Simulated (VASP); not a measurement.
**Workfunction calculation of Ag**

The run: workfunction calculation of Ag (slab, 4 atoms in the cell). Method and program: Kohn-Sham DFT of a periodic cell, r2SCAN with rVV10, VASP PAW PBE potentials, recommended (VASP 6.6.1).

The run did not end well. It belongs to a series of runs on one base structure; here: ladder = r2scan-rvv10.

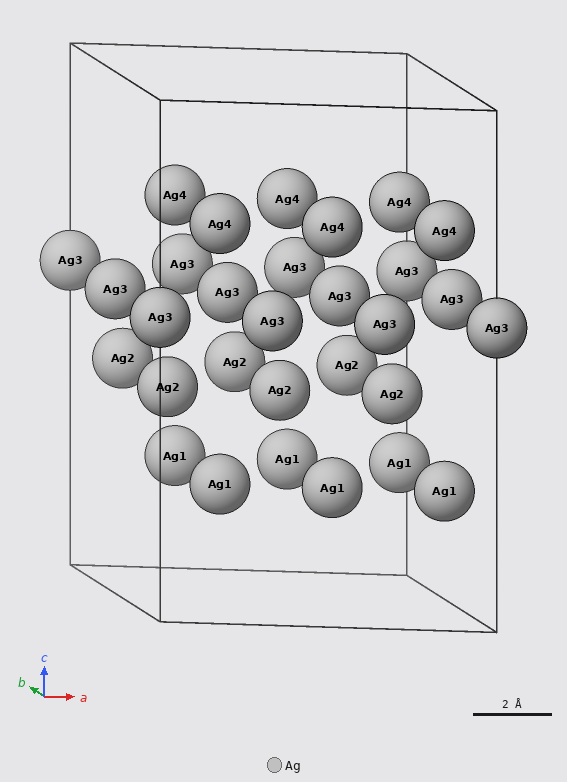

Fig. 1: The structure as given in the input (spheres-only view of the 3 × 2 repeat of the cell, with the vacuum cut short, seen slightly off an axis; atoms are numbered from 1 in the order of the input).

## INCAR
```
SYSTEM = Ag
PREC = Accurate
ENCUT = 520
EDIFF = 1E-6
ISMEAR = 1
SIGMA = 0.1
LREAL = .FALSE.
LASPH = .TRUE.
NELM = 80
ALGO = Normal
ISIF = 2
LWAVE = .FALSE.
LCHARG = .TRUE.
LDIPOL = .TRUE.
IDIPOL = 3
DIPOL = 0.5 0.5 0.500
METAGGA = R2SCAN
LMIXTAU = .TRUE.
LUSE_VDW = .TRUE.
IVDW_NL = 2
BPARAM = 11.95
CPARAM = 0.0093
LELF = .TRUE.
LVHAR = .TRUE.
LVACPOTAV = .TRUE.
KPAR = 2
```

## KPOINTS
```
regular mesh
0
G
  15 15 1
  0 0 0
```

## POSCAR
```
Ag                                      
1.0
    1.4555329600      2.5210570600      0.0000000000
   -2.9110659100      0.0000000000      0.0000000000
    0.0000000000      0.0000000000     30.0068606300
  Ag            
     4
Direct
     0.6666669999999968    0.3333330000000032    0.3836280271415815
     0.3333330000000032    0.6666669999999968    0.4610488091763565
     0.0000000000000000    1.0000000000000000    0.5389511908236435
     0.6666669999999968    0.3333330000000032    0.6163719728584185
```

Launch command:
```bash
cat potpaw_PBE.64/Ag/POTCAR > POTCAR
mpirun -np 2 vasp_std > vasp.out
```

## OSZICAR
```
N       E                     dE             d eps       ncg     rms          rms(c)
DAV:   1     0.199220432835E+03    0.19922E+03   -0.19753E+04  1404   0.142E+03
DAV:   2    -0.863057576767E+02   -0.28553E+03   -0.27727E+03  1742   0.298E+02
DAV:   3    -0.968176867478E+02   -0.10512E+02   -0.99345E+01  1576   0.582E+01
DAV:   4    -0.970639156306E+02   -0.24623E+00   -0.24514E+00  1698   0.761E+00
DAV:   5    -0.970686378127E+02   -0.47222E-02   -0.47192E-02  1658   0.107E+00    0.110E+01
DAV:   6    -0.908687521046E+02    0.61999E+01   -0.13092E+01  1478   0.337E+01    0.744E+00
DAV:   7    -0.905468763665E+02    0.32188E+00   -0.31165E-01  1448   0.535E+00    0.404E+00
DAV:   8    -0.882595206279E+02    0.22874E+01   -0.27066E-01  1462   0.561E+00    0.160E+00
DAV:   9    -0.876596275033E+02    0.59989E+00   -0.11844E-02  1532   0.115E+00    0.914E-01
DAV:  10    -0.859691971475E+02    0.16904E+01   -0.52641E-02  1434   0.259E+00    0.981E-02
[... 60 further cycles ...]
DAV:  71    -0.830498280841E+02    0.11234E-03   -0.24892E-04  1408   0.167E-01    0.160E-02
DAV:  72    -0.830490593581E+02    0.76873E-03   -0.14104E-03  1404   0.360E-01    0.100E-02
DAV:  73    -0.830504306567E+02   -0.13713E-02   -0.52446E-04  1404   0.223E-01    0.805E-03
DAV:  74    -0.830498001923E+02    0.63046E-03   -0.16317E-05  1476   0.418E-02    0.677E-03
DAV:  75    -0.830502577000E+02   -0.45751E-03   -0.20629E-05  1404   0.432E-02    0.779E-03
DAV:  76    -0.830505947662E+02   -0.33707E-03   -0.13254E-05  1404   0.357E-02    0.797E-03
DAV:  77    -0.830507933377E+02   -0.19857E-03   -0.12585E-06  1000   0.113E-02    0.846E-03
DAV:  78    -0.830507460780E+02    0.47260E-04   -0.85399E-07   940   0.910E-03    0.835E-03
DAV:  79    -0.830507474662E+02   -0.13882E-05   -0.23544E-08   748   0.126E-03    0.834E-03
DAV:  80    -0.830508421643E+02   -0.94698E-04   -0.37051E-06  1108   0.191E-02
   1 F= -.83050842E+02 E0= -.83050401E+02  d E =-.132396E-02
```

## Parts of OUTCAR
```
SYSTEM = Ag
   PREC = Accurate
   ENCUT = 520
   EDIFF = 1E-6
   ISMEAR = 1
   LREAL = .FALSE.
   LASPH = .TRUE.
   NELM = 80
   ISIF = 2
   METAGGA = R2SCAN
   IVDW_NL = 2
   BPARAM = 11.95

 ion  position               nearest neighbor table
   1  0.667  0.333  0.384-   2 2.87   2 2.87   2 2.87
   2  0.333  0.667  0.461-   1 2.87   1 2.87   1 2.87   3 2.88   3 2.88   3 2.88
   3  0.000  0.000  0.539-   4 2.87   4 2.87   4 2.87   2 2.88   2 2.88   2 2.88
   4  0.667  0.333  0.616-   3 2.87   3 2.87   3 2.87

  LATTYP: Found a hexagonal cell.
 ALAT       =     2.9110659384
 C/A-ratio  =    10.3078601672

  Lattice vectors:

 A1 = (   1.4555329600,   2.5210570600,   0.0000000000)
 A2 = (  -2.9110659100,   0.0000000000,   0.0000000000)
 A3 = (   0.0000000000,   0.0000000000,  30.0068606300)

Analysis of symmetry for initial positions (statically):
=====================================================================
 Subroutine PRICEL returns:
 Original cell was already a primitive cell.

 Routine SETGRP: Setting up the symmetry group for a
 hexagonal supercell.

 Subroutine GETGRP returns: Found 12 space group operations
 (whereof  6 operations were pure point group operations)
 out of a pool of 24 trial point group operations.

The static configuration has the point symmetry C_3v.
 The point group associated with its full space group is D_3d.

Analysis of symmetry for dynamics (positions and initial velocities):
=====================================================================
 Subroutine PRICEL returns:
 Original cell was already a primitive cell.

 Routine SETGRP: Setting up the symmetry group for a
 hexagonal supercell.

 Subroutine GETGRP returns: Found 12 space group operations
 (whereof  6 operations were pure point group operations)
 out of a pool of 24 trial point group operations.

The dynamic configuration has the point symmetry C_3v.
 The point group associated with its full space group is D_3d.

 Subroutine INISYM returns: Found 12 space group operations
 (whereof  6 operations are pure point group operations),
 and found     1 'primitive' translations

----------------------------------------------------------------------------------------

                                     Primitive cell

  volume of cell :     220.2192

  direct lattice vectors                    reciprocal lattice vectors
     1.455532960  2.521057060  0.000000000     0.000000000  0.396659011  0.000000000
    -2.911065910  0.000000000  0.000000000    -0.343516784  0.198329506  0.000000000
     0.000000000  0.000000000 30.006860630     0.000000000  0.000000000  0.033325712

  length of vectors
     2.911065938  2.911065910 30.006860630     0.396659011  0.396659015  0.033325712

  position of ions in fractional coordinates (direct lattice)
     0.666667000  0.333333000  0.383628027
     0.333333000  0.666667000  0.461048809
     0.000000000  0.000000000  0.538951191
     0.666667000  0.333333000  0.616371973

  ion indices of the primitive-cell ions
   primitive index   ion index
                 1           1
                 2           2
                 3           3
                 4           4

----------------------------------------------------------------------------------------

 KPOINTS: regular mesh

Automatic generation of k-mesh.
 Grid dimensions read from file:
 generate k-points for:   15   15    1

 Generating k-lattice:

  Cartesian coordinates                     Fractional coordinates (reciprocal lattice)
     0.000000000  0.026443934  0.000000000     0.066666667  0.000000000  0.000000000
    -0.022901119  0.013221967  0.000000000    -0.000000000  0.066666667  0.000000000
     0.000000000  0.000000000  0.033325712     0.000000000  0.000000000  1.000000000

  Length of vectors
     0.026443934  0.026443934  0.033325712

  Shift w.r.t. Gamma in fractional coordinates (k-lattice)
     0.000000000  0.000000000  0.000000000

 Subroutine IBZKPT returns following result:
 ===========================================

 Found     27 irreducible k-points:

 Following reciprocal coordinates:
            Coordinates               Weight
  0.000000  0.000000  0.000000      1.000000
  0.066667  0.000000  0.000000      6.000000
  0.133333  0.000000  0.000000      6.000000
  0.200000  0.000000  0.000000      6.000000
  0.266667  0.000000  0.000000      6.000000
  0.333333  0.000000  0.000000      6.000000
  0.400000  0.000000  0.000000      6.000000
  0.466667  0.000000  0.000000      6.000000
  0.066667  0.066667  0.000000      6.000000
  0.133333  0.066667  0.000000     12.000000
  0.200000  0.066667  0.000000     12.000000
  0.266667  0.066667  0.000000     12.000000
  0.333333  0.066667  0.000000     12.000000
  0.400000  0.066667  0.000000     12.000000
  0.466667  0.066667  0.000000      6.000000
  0.133333  0.133333  0.000000      6.000000
  0.200000  0.133333  0.000000     12.000000
  0.266667  0.133333  0.000000     12.000000
  0.333333  0.133333  0.000000     12.000000
  0.400000  0.133333  0.000000     12.000000
  0.200000  0.200000  0.000000      6.000000
  0.266667  0.200000  0.000000     12.000000
  0.333333  0.200000  0.000000     12.000000
  0.400000  0.200000  0.000000      6.000000
 [... further k-points ...]
   k-points           NKPTS =     27   k-points in BZ     NKDIM =     27   number of bands    NBANDS=     26
   number of dos      NEDOS =    301   number of ions     NIONS =      4
   total plane-waves  NPLWV = 129024
   dimension x,y,z NGX =    24 NGY =   24 NGZ =  224
   dimension x,y,z NGXF=    48 NGYF=   48 NGZF=  448
   ions per type =               4
   NGX,Y,Z   is equivalent  to a cutoff of  13.71, 13.71, 12.41 a.u.
   NGXF,Y,Z  is equivalent  to a cutoff of  27.41, 27.41, 24.82 a.u.
 SYSTEM =  Ag
   PREC   = accura    normal or accurate (medium, high low for compatibility)
   ISTART =      0    job   : 0-new  1-cont  2-samecut
   ICHARG =      2    charge: 1-file 2-atom 10-const
   ISPIN  =      1    spin polarized calculation?
   LNONCOLLINEAR =      F non collinear calculations
   LSORBIT =      F    spin-orbit coupling
   LASPH  =      T    aspherical Exc in radial PAW
   ENCUT  =  520.0 eV  38.22 Ry    6.18 a.u.   5.41  5.41 55.79*2*pi/ulx,y,z
   NELM   =     80;   NELMIN=  2; NELMDL= -5     # of ELM steps
   EDIFF  = 0.1E-05   stopping-criterion for ELM
   LREAL  =      F    real-space projection
   EDIFFG = 0.1E-04   stopping-criterion for IOM
   NSW    =      0    number of steps for IOM
   IBRION =     -1    ionic relax: 0-MD 1-quasi-New 2-CG
   NFREE  =      0    steps in history (QN), initial steepest desc. (CG)
   ISIF   =      2    stress and relaxation
   ISYM   =      2    0-nonsym 1-usesym 2-fastsym
   POTIM  = 0.5000    time-step for ionic-motion
   TEBEG  =    0.0;   TEEND  =   0.0 temperature during run
   PSTRESS=    0.0 pullay stress
   NELECT =      44.0000    total number of electrons
   NUPDOWN=      -1.0000    fix difference up-down
   EMIN   =  10.00;   EMAX   =-10.00  energy-range for DOS
   EFERMI =   0.00;   METHOD = LEGACY
   ISMEAR =     1;   SIGMA  =   0.10  broadening in eV -4-tet -1-fermi 0-gaus
   EFERMI_NEDOS =   21; number of points for ismear=-14 and -15
   IALGO  =     38    algorithm
   IMIX   =      4    mixing-type and parameters
     AMIX     =   0.40;   BMIX     =  1.00
     AMIX_MAG =   1.60;   BMIX_MAG =  1.00
  volume/ion in A,a.u.               =      55.05       371.53
  Fermi-wavevector in a.u.,A,eV,Ry     =   0.957063  1.808587 12.462529  0.915970
  Thomas-Fermi vector in A             =   2.086048
   LORBIT       =      0    0 simple, 1 ext, 2 COOP (PROOUT), +10 PAW based schemes
   METAGGA = R2SCAN    functional components
   LHFCALC =     F    Hartree Fock is set to
   AEXX    =    0.0000 exact exchange contribution
   IVDW_NL    =     2    kernel type
   BPARAM     =11.9500
   IVDW    =     0    specifies the selected vdW correction
   LEPSILON=     F    determine dielectric tensor
   LRPA    =     F    only Hartree local field effects (RPA)
 non-spin polarized calculation
 Methfessel and Paxton  Order N= 1 SIGMA  =   0.10
  energy-cutoff  :      520.00
  volume of cell :      220.22
 maximum number of plane-waves:      6039
 NGX is ok and might be reduce to    24
   NGX = 11   NGY = 11   NGZ =111

 number of electron      44.0000007 magnetization

 dipolmoment           0.000000      0.000000     -0.000000 electrons x Angstroem

 Free energy of the ion-electron system (eV)
  ---------------------------------------------------
  ext. energy  EPLUGINS =         0.00000000
  ---------------------------------------------------
  free energy    TOTEN  =       -83.05084216 eV

  energy without entropy =      -83.04951820  energy(sigma->0) =      -83.05040084

 E-fermi :  -0.5027     XC(G=0):  -4.6252     alpha+bet : -4.1692

 val. band max:       -0.5893815406   @ k =   0.4000   0.0667   0.0000
 cond. band min:      -0.4969919240   @ k =   0.1333   0.0667   0.0000
 fundamental gap:      0.0923896166
 Fermi energy:        -0.5026717966

 k-point     1 :       0.0000    0.0000    0.0000
  band No.  band energies     occupation
      1      -8.1914      2.00000
      2      -7.3315      2.00000
      3      -7.0156      2.00000
      4      -6.8589      2.00000
      5      -5.7322      2.00000
      6      -5.7322      2.00000
      7      -5.6954      2.00000
      8      -5.6954      2.00000
      9      -5.6532      2.00000
     10      -5.4053      2.00000
     11      -5.3275      2.00000
     12      -5.3275      2.00000
     13      -5.2546      2.00000
     14      -5.2546      2.00000
     15      -4.6884      2.00000
     16      -4.6884      2.00000
     17      -4.5182      2.00000
     18      -4.5182      2.00000
     19      -4.0954      2.00000
     20      -4.0954      2.00000
     21      -4.0428      2.00000
     22      -3.8863      2.00000
     23      -3.8863      2.00000
     24      -1.5532      2.00000
     25      -0.2626     -0.00356
     26       3.5896      0.00000

 k-point     2 :       0.0667    0.0000    0.0000
  band No.  band energies     occupation
      1      -8.0690      2.00000
      2      -7.2355      2.00000
      3      -6.9201      2.00000
      4      -6.7729      2.00000
      5      -5.7890      2.00000
      6      -5.7706      2.00000
      7      -5.6707      2.00000
      8      -5.6539      2.00000
      9      -5.6493      2.00000
     10      -5.4055      2.00000
     11      -5.3443      2.00000
     12      -5.2808      2.00000
     13      -5.2805      2.00000
     14      -5.1990      2.00000
     15      -4.7697      2.00000
     16      -4.7129      2.00000
     17      -4.6544      2.00000
     18      -4.5082      2.00000
     19      -4.1685      2.00000
     20      -4.1550      2.00000
     21      -4.0967      2.00000
     22      -3.8827      2.00000
     23      -3.6175      2.00000
     24      -1.3733      2.00000
     25      -0.0066     -0.00000
     26       3.6798      0.00000

 k-point     3 :       0.1333    0.0000    0.0000
  band No.  band energies     occupation
      1      -7.7255      2.00000
      2      -6.9939      2.00000
      3      -6.6679      2.00000
      4      -6.5586      2.00000
      5      -5.9682      2.00000
      6      -5.8547      2.00000
      7      -5.7119      2.00000
      8      -5.5365      2.00000
      9      -5.4918      2.00000
     10      -5.4766      2.00000
     11      -5.3680      2.00000
     12      -5.2879      2.00000
     13      -5.1642      2.00000
     14      -5.0436      2.00000
     15      -5.0405      2.00000
     16      -4.7419      2.00000
     17      -4.7223      2.00000
     18      -4.4928      2.00000
     19      -4.4065      2.00000
     20      -4.2039      2.00000
     21      -4.1005      2.00000
     22      -3.8731      2.00000
     23      -3.1415      2.00000
     24      -0.9046      2.00000
     25       0.6652     -0.00000
     26       3.9500      0.00000

 k-point     4 :       0.2000    0.0000    0.0000
  band No.  band energies     occupation
      1      -7.2682      2.00000
      2      -6.7828      2.00000
      3      -6.4767      2.00000
      4      -6.3516      2.00000
      5      -6.0852      2.00000
      6      -5.9198      2.00000
      7      -5.8851      2.00000
      8      -5.4882      2.00000
      9      -5.4420      2.00000
     10      -5.3094      2.00000
     11      -5.2576      2.00000
     12      -5.2288      2.00000
     13      -5.0846      2.00000
     14      -5.0342      2.00000
     15      -4.8496      2.00000
     16      -4.8253      2.00000
     17      -4.6114      2.00000
     18      -4.5908      2.00000
     19      -4.4459      2.00000
     20      -4.1078      2.00000
     21      -4.0714      2.00000
     22      -3.8598      2.00000
     23      -2.5666      2.00000
     24      -0.2517     -0.00222
     25       1.5967      0.00000
     26       4.4013      0.00000

 k-point     5 :       0.2667    0.0000    0.0000
  band No.  band energies     occupation
      1      -6.9742      2.00000
      2      -6.8122      2.00000
      3      -6.5753      2.00000
      4      -6.3803      2.00000
      5      -6.1652      2.00000
      6      -6.0081      2.00000
      7      -5.7220      2.00000
      8      -5.5089      2.00000
      9      -5.4553      2.00000
     10      -5.3505      2.00000
     11      -5.0460      2.00000
     12      -5.0055      2.00000
     13      -4.8375      2.00000
     14      -4.7515      2.00000
     15      -4.6391      2.00000
     16      -4.5874      2.00000
     17      -4.5262      2.00000
     18      -4.3167      2.00000
     19      -4.2864      2.00000
     20      -4.1106      2.00000
     21      -3.8425      2.00000
     22      -3.6855      2.00000
     23      -1.8553      2.00000
     24       0.5380     -0.00000
     25       2.6819      0.00000
     26       5.0382      0.00000

 [... the levels of 18 k-points are left out ...]

 k-point    24 :       0.4000    0.2000    0.0000
  band No.  band energies     occupation
      1      -6.8837      2.00000
      2      -6.6967      2.00000
      3      -6.6645      2.00000
      4      -6.3292      2.00000
      5      -6.2097      2.00000
      6      -6.1275      2.00000
      7      -5.9866      2.00000
      8      -5.5446      2.00000
      9      -5.3726      2.00000
     10      -5.3330      2.00000
     11      -5.2481      2.00000
     12      -4.8379      2.00000
     13      -4.6733      2.00000
     14      -4.5215      2.00000
     15      -4.3934      2.00000
     16      -4.3223      2.00000
     17      -4.0927      2.00000
     18      -3.9573      2.00000
     19      -3.9262      2.00000
     20      -3.8129      2.00000
     21       1.0620     -0.00000
     22       1.4569     -0.00000
     23       2.0933      0.00000
     24       2.5739      0.00000
     25       3.9905      0.00000
     26       4.6939      0.00000

 [... further k-points ...]

------------------------ aborting loop EDIFF was not reached (unconverged)  ----------------------------

  FORCE on cell =-STRESS in cart. coord.  units (eV):
  Direction    XX          YY          ZZ          XY          YZ          ZX
  --------------------------------------------------------------------------------------
  -------------------------------------------------------------------------------------
  Total       -1.5952415     -1.5952415      0.2055817     -0.0000000     -0.0000000     -0.0000000
  in kB      -11.6059778    -11.6059781      1.4956836     -0.0000000     -0.0000000     -0.0000000
  external PRESSURE =      -7.2387574 kB  Pullay stress =       0.0000000 kB

 VOLUME and BASIS-vectors are now :
 -----------------------------------------------------------------------------
  energy-cutoff  :      520.00
  volume of cell :      220.22
      direct lattice vectors                 reciprocal lattice vectors
     1.455532960  2.521057060  0.000000000     0.000000000  0.396659011  0.000000000
    -2.911065910  0.000000000  0.000000000    -0.343516784  0.198329506  0.000000000
     0.000000000  0.000000000 30.006860630     0.000000000  0.000000000  0.033325712

 POSITION                                       TOTAL-FORCE (eV/Angst)
 -----------------------------------------------------------------------------------
      0.00000      1.68071     11.51147        -0.000000     -0.000000     -0.005639
     -1.45553      0.84035     13.83463         0.000000      0.000000     -0.025862
      0.00000      0.00000     16.17223        -0.000000     -0.000000      0.025862
      0.00000      1.68071     18.49539         0.000000     -0.000000      0.005639
 -----------------------------------------------------------------------------------
    total drift:                               -0.000420     -0.000242     -0.000054

  FREE ENERGIE OF THE ION-ELECTRON SYSTEM (eV)
  ---------------------------------------------------
  free  energy   TOTEN  =       -83.0508421643 eV

  energy  without entropy=      -83.0495182042  energy(sigma->0) =      -83.05040084

 vacuum level on the upper side and lower side of the slab         4.073         4.073
```

## What the run reported

- outcome: ended with an error
- hardware: 2 threads of Intel Xeon (Sapphire Rapids), 176 GiB of memory available, shared host
- wall time: 47 min (CPU time 1.6 h)

## What went wrong

The run ended with an error. Further notes kept with the run: ELF: KPAR>1 not implemented, sorry. ---->  I REFUSE TO CONTINUE WITH THIS SICK JOB ... BYE!!! <----.
